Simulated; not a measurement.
# 66SiO₂–14Na₂O–14Li₂O–6Al₂O₃ (mol %) glass before and after relaxation

A 66SiO₂–14Na₂O–14Li₂O–6Al₂O₃ (mol %) glass at 2.50 g/cm³. The cell comes from a melt at 4000 K, run with the pair potential of Pedone and co-workers (2006) and cooled to 300 K at 50 K/ps. After that the atoms were relaxed with PBE in the fixed cell. At this density PBE finds a pressure of 1.9 GPa: the cell would rather grow. The plots compare the cell that the potential left with the relaxed one, as smoothed shares.

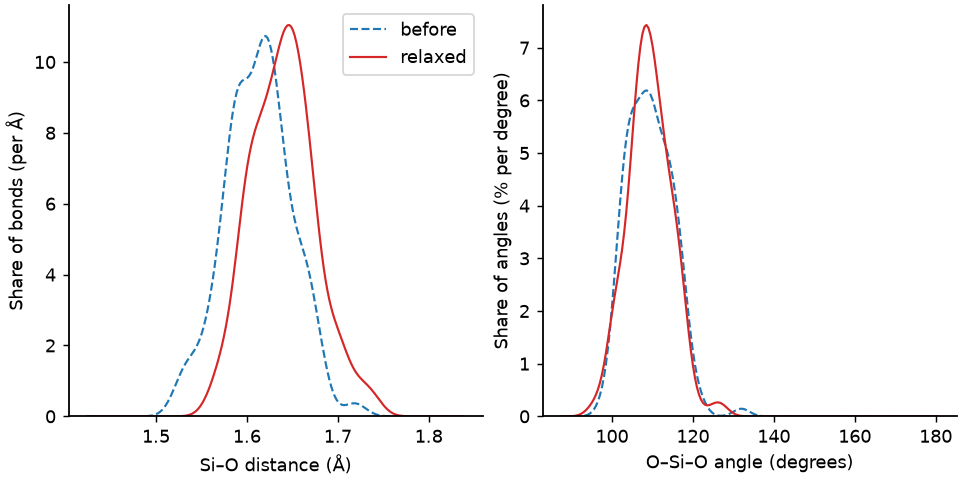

The mean Si–O bond goes from 1.613 to 1.640 Å, and its spread from 0.036 to 0.035 Å. The O–Si–O angles average 109.4° before and 109.3° after, with standard deviations of 5.5° and 5.4°. The relaxation frees 57 meV per atom. No Si atom changes its number of O neighbours.

Values given without a source come from calculations.

Measured cost of the runs behind these results (PBE, Na10Li10Al4Si23O62, 109 atoms, k-mesh 1×1×1, cutoff 420 eV), all on 4 threads of Arm Neoverse N1, shared host:

| run | wall time |
| --- | --- |
| SCF | 24 s |
| relaxation of atoms | 6.8 min |
